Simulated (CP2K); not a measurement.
# Quinoline: N 1s absorption

The N K edge of one free molecule of quinoline (C₉H₇N), computed by linear-response time-dependent DFT in CP2K (PBE with 45 % exact exchange, aug-cc-pVDZ basis) at a relaxed geometry; the core level is corrected by the GW2X method. Each line is drawn as a Gaussian of 0.6 eV full width. The dashed line marks the ionisation threshold.

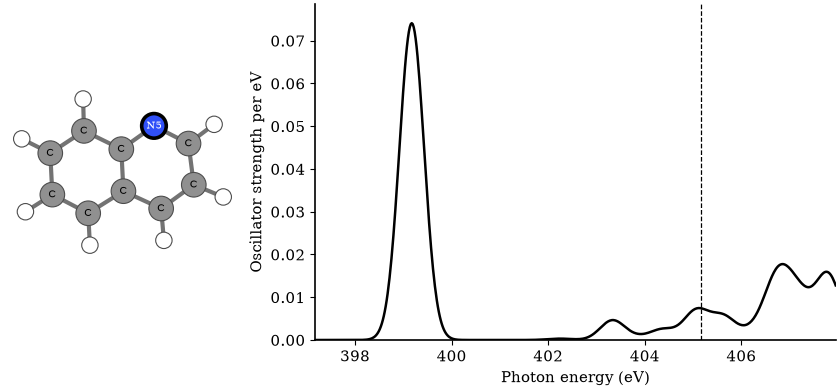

The first maximum lies at 399.2 eV, 6.0 eV below the threshold at 405.2 eV. N 1s lines computed in this way usually lie within about 1 eV of measured ones; vibrations are left out. Lines above the threshold stand for a continuum and depend on the basis set.

Measured cost: 83 s on 2 threads of Arm Neoverse V1, shared host (CP2K, core-level spectrum, PBEh(45%), all-electron, C9H7N, 17 atoms, basis aug-cc-pVDZ).
